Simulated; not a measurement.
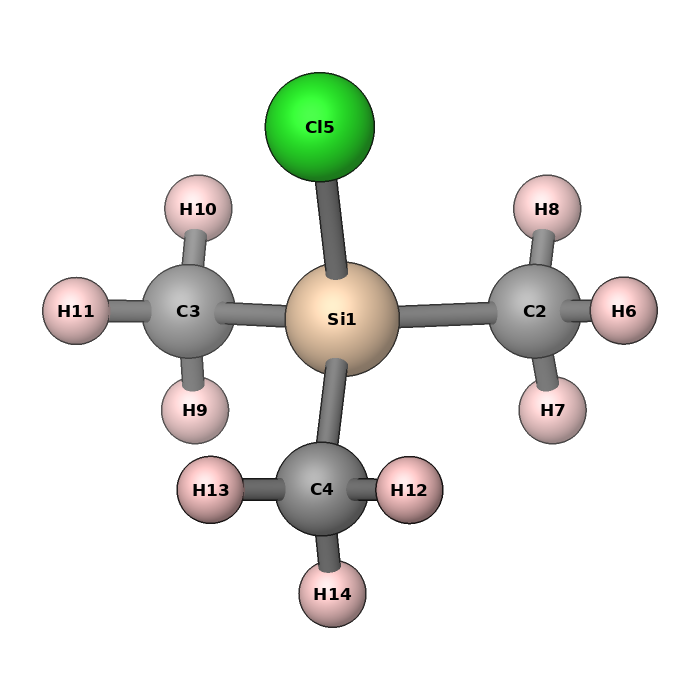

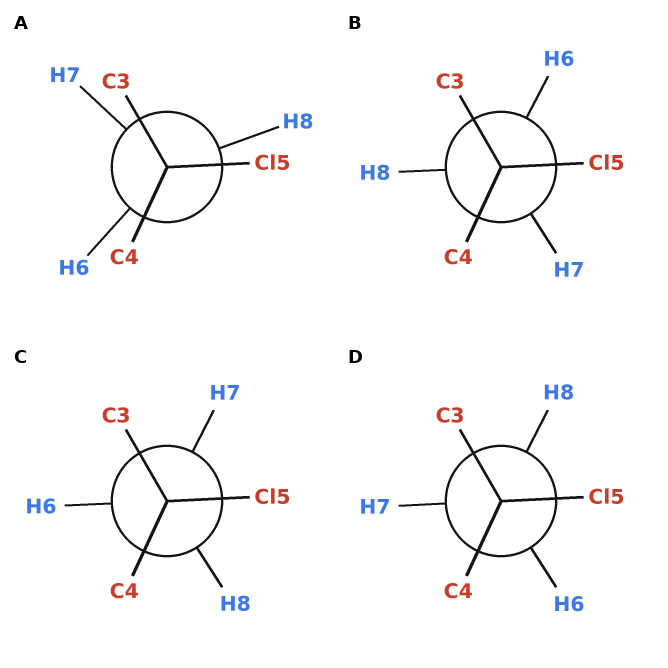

Depth is shown by fading: the farther an atom, the more it takes the colour of the background. Bonds that would overlap in a projection are set slightly apart. The geometry was computed by an optimisation with PBE0-D4/def2-TZVP.

**Which Newman projection shows the view along Si1–C2, with Si1 in front?**

D. The torsion angle Cl5–Si1–C2–H6 is 60°, synclinal (gauche).

The PBE0-D4/def2-TZVP relaxation behind this (14 atoms in its input) took 3.9 s (wall time) on one NVIDIA H100 GPU, with 11 threads of AMD EPYC 7R13. The host was shared, so the time is rough. The program was a development build.
